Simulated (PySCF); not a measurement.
Run report: C10H18O4, NMR shielding calculation

System: C10H18O4.
Method: GIAO PBE0/6-31G* NMR shielding, non-relativistic, gas phase (PySCF 2.14.0).

The geometry comes from this level: GFN2-xTB. Figures and captions count atoms from 1; the log counts them from 0 in places.

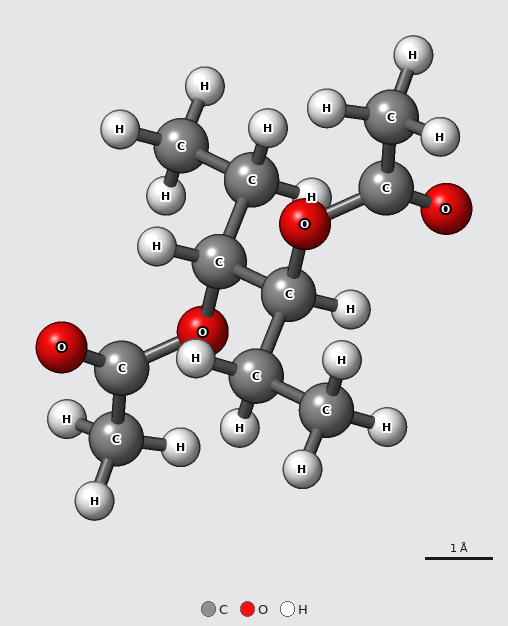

Figure 1. The input geometry (ball-and-stick view, seen at a tilt). Bond lengths as drawn: C–C 1.51 to 1.54 Å, C–H 1.08 to 1.10 Å and C–O 1.20 to 1.43 Å.

## The input
```
{"job": {"xc": "PBE0", "basis": "6-31G*", "kind": "nmr", "pop": true}, "charge": 0, "multiplicity": 1}
C     -0.888968     3.028407    -0.536478
C      0.106904     1.949439    -0.129473
C     -0.509276     0.551543    -0.205264
O     -1.593071     0.476299     0.722839
C     -2.805038     0.146596     0.261189
C     -3.817124     0.157367     1.376919
O     -3.046875    -0.118968    -0.885549
C      0.507994    -0.549995     0.152030
C     -0.108410    -1.947730     0.077657
C      0.887716    -3.025844     0.486166
O      1.592118    -0.476023    -0.775829
C      2.802915    -0.142271    -0.314032
C      3.817592    -0.157329    -1.427241
O      3.042429     0.129662     0.831733
H     -1.250254     2.852931    -1.547546
H     -1.741982     3.033009     0.137980
H     -0.417335     4.007005    -0.500366
H      0.971692     1.977608    -0.793581
H      0.451303     2.124150     0.891559
H     -0.901881     0.363490    -1.213262
H     -3.332169     0.372308     2.323340
H     -4.315344    -0.808076     1.417334
H     -4.569877     0.912819     1.163381
H      0.900321    -0.362002     1.160131
H     -0.973190    -1.974938     0.741889
H     -0.452379    -2.123562    -0.943275
H      0.414059    -4.003692     0.459281
H      1.254470    -2.844597     1.494246
H      1.737066    -3.036305    -0.192859
H      4.313110     0.809310    -1.472130
H      4.572101    -0.908998    -1.206714
H      3.336163    -0.380010    -2.373628
```

The first line tells a small driver script what to run in PySCF; the rest is the geometry in Å.

Launched with:
```bash
OMP_NUM_THREADS=1 python <driver script> task.json out
```

## What the program printed
```
coarse grid: 26368 points
cycle   1  E = -691.8462663018  dE =  2.097e+00  |g| = 1.260e+00  |ddm| = 5.125e+00
cycle   2  E = -691.2346052851  dE =  6.117e-01  |g| = 2.193e+00  |ddm| = 2.550e+00
cycle   3  E = -692.1351377441  dE = -9.005e-01  |g| = 3.883e-01  |ddm| = 1.840e+00
cycle   4  E = -692.1647399050  dE = -2.960e-02  |g| = 1.028e-01  |ddm| = 3.750e-01
cycle   5  E = -692.1664263069  dE = -1.686e-03  |g| = 3.385e-02  |ddm| = 8.380e-02
cycle   6  E = -692.1666806192  dE = -2.543e-04  |g| = 5.792e-03  |ddm| = 2.862e-02
cycle   7  E = -692.1666876816  dE = -7.062e-06  |g| = 1.731e-03  |ddm| = 6.554e-03
final grid: 253608 points
cycle   8  E = -692.0425513995  dE = -4.919e-05  |g| = 1.672e-02  |ddm| = 4.162e-02
cycle   9  E = -692.0424879031  dE =  6.350e-05  |g| = 2.481e-02  |ddm| = 3.072e-02
cycle  10  E = -692.0426096969  dE = -1.218e-04  |g| = 3.547e-03  |ddm| = 1.846e-02
cycle  11  E = -692.0426121451  dE = -2.448e-06  |g| = 5.706e-04  |ddm| = 2.739e-03
cycle  12  E = -692.0426122026  dE = -5.752e-08  |g| = 1.870e-04  |ddm| = 5.836e-04
cycle  13  E = -692.0426122095  dE = -6.947e-09  |g| = 3.639e-05  |ddm| = 1.797e-04
cycle  14  E = -692.0426122098  dE = -3.051e-10  |g| = 9.078e-06  |ddm| = 4.297e-05
```

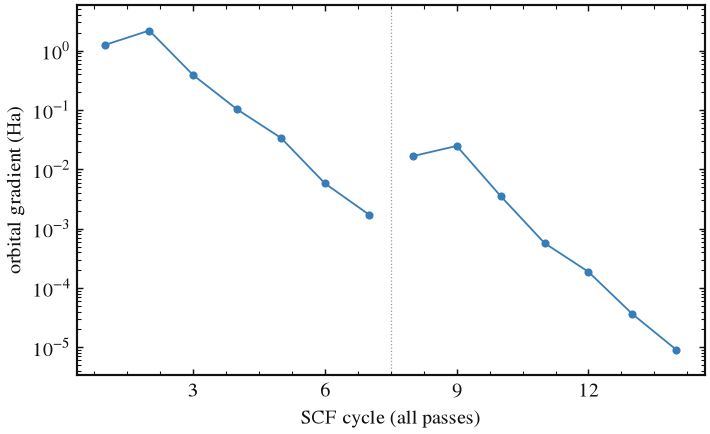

Figure 2. Convergence of the self-consistent field: orbital gradient against the SCF cycle. The dotted line marks the change from a coarse to the final integration grid. The first 7 cycles use a coarse grid, the final grid takes over at cycle 8, and the field converges after 14 cycles in all.

```
converged SCF energy = -692.0426122098

GIAO shielding tensors (ppm)
atom      isotropic    diamagn.    paramagn.     s11        s22        s33       span
  0 C      184.190     248.309     -64.119    173.098    183.172    196.301     23.203
  1 C      169.780     250.732     -80.952    161.121    167.575    180.644     19.523
  2 C      123.938     249.764    -125.826     88.806    136.171    146.837     58.030
  3 O      132.084     403.219    -271.135    -10.082    196.157    210.178    220.260
  4 C       35.348     244.730    -209.382    -54.730     70.585     90.189    144.919
  5 C      174.986     253.743     -78.757    155.700    167.913    201.345     45.645
  6 O      -45.319     401.940    -447.259   -309.325   -161.930    335.297    644.622
  7 C      123.877     249.948    -126.071     88.796    136.146    146.690     57.894
  8 C      169.806     250.744     -80.939    161.161    167.585    180.672     19.511
  9 C      184.168     248.355     -64.188    173.014    183.180    196.309     23.294
 10 O      132.148     403.156    -271.008    -10.154    196.346    210.254    220.408
 11 C       35.325     244.719    -209.394    -54.741     70.513     90.204    144.945
 12 C      174.999     253.690     -78.691    155.743    167.901    201.354     45.610
 13 O      -45.450     402.087    -447.536   -309.501   -162.014    335.165    644.666
 14 H       31.639      31.280       0.359     27.576     29.892     37.450      9.873
 15 H       31.369      31.555      -0.186     26.047     31.725     36.335     10.288
 16 H       31.401      30.046       1.354     26.391     28.822     38.989     12.598
 17 H       30.727      35.353      -4.626     23.888     32.612     35.681     11.793
 18 H       30.783      34.775      -3.992     26.240     31.395     34.715      8.475
 19 H       27.173      36.889      -9.716     26.208     26.928     28.383      2.175
 20 H       30.586      31.086      -0.500     26.016     31.492     34.250      8.234
 21 H       30.400      28.507       1.894     27.257     28.468     35.476      8.219
 22 H       30.319      27.472       2.846     27.245     28.188     35.523      8.278
 23 H       27.172      36.912      -9.740     26.215     26.919     28.382      2.167
 24 H       30.725      35.365      -4.640     23.878     32.611     35.686     11.808
 25 H       30.785      34.773      -3.988     26.255     31.390     34.711      8.456
 26 H       31.400      30.071       1.330     26.391     28.824     38.986     12.596
 27 H       31.643      31.326       0.316     27.574     29.923     37.430      9.856
 28 H       31.363      31.570      -0.207     26.055     31.681     36.351     10.296
 29 H       30.398      28.475       1.923     27.251     28.472     35.471      8.220
 30 H       30.320      27.460       2.860     27.246     28.190     35.523      8.277
 31 H       30.588      31.020      -0.432     26.020     31.481     34.264      8.244
```

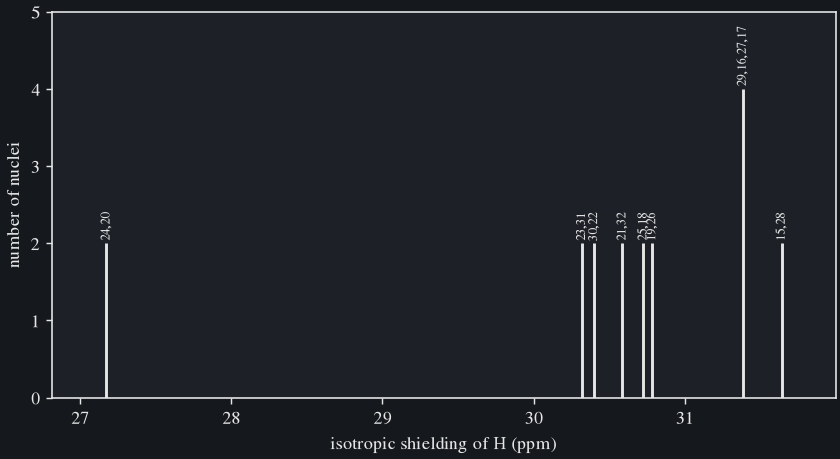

Figure 3. Isotropic shieldings of the hydrogen nuclei in this fixed geometry, labelled by atom number; shielding grows to the right, so chemical shift grows to the left. The least shielded is H24 (27.2 ppm), the most shielded H28 (31.6 ppm).

## Results in brief

- outcome: converged
- total energy: −692.042612 hartree
- HOMO: −7.71 eV
- LUMO: 0.56 eV
- dipole moment: 0.01 D
- isotropic shielding, C: 35.3 to 184.2 ppm
- isotropic shielding, O: −45.4 to 132.1 ppm
- isotropic shielding, H: 27.2 to 31.6 ppm
- hardware: 1 CPU thread, shared host
- wall time: 62 s
- peak memory: 1.2 GiB

Hardware: one thread of Arm Neoverse V2. The machine was shared with other jobs.
